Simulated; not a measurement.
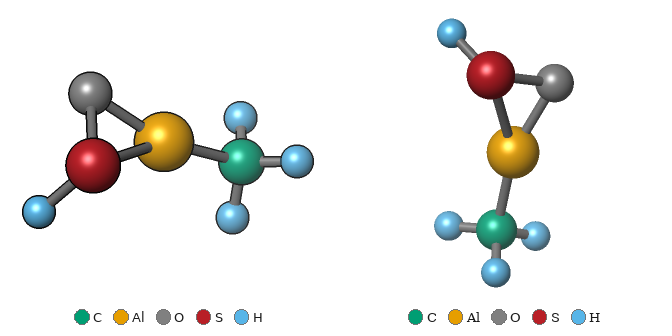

Both panels show the same species.

State: charge +1, singlet. The geometry was computed by an optimisation with PBE0-D4/def2-TZVP. No frequency run is at hand to confirm it as a minimum.

Which formula does it have?

Answer. CH4AlOS(+), 8 atoms: 1 carbon, 4 hydrogen, 1 aluminium, 1 oxygen and 1 sulfur.

Which point group does it belong to?

Answer. C1.

How many sets of symmetry-equivalent atoms are there?

Answer. 8: 1 C, 1 Al, 1 O, 1 S, 1 H, 1 H, 1 H, 1 H.

Count the bonded pairs by element.

Answer. 3 C–H, 1 C–Al, 1 Al–O, 1 S–H, 1 O–S, 1 Al–S. Sticks follow a distance rule.

Run time: the PBE0-D4/def2-TZVP run behind this (8 atoms in its input) took 30 s of wall time on 2 threads of Arm Neoverse V1. The host was shared, and the program was a development build.
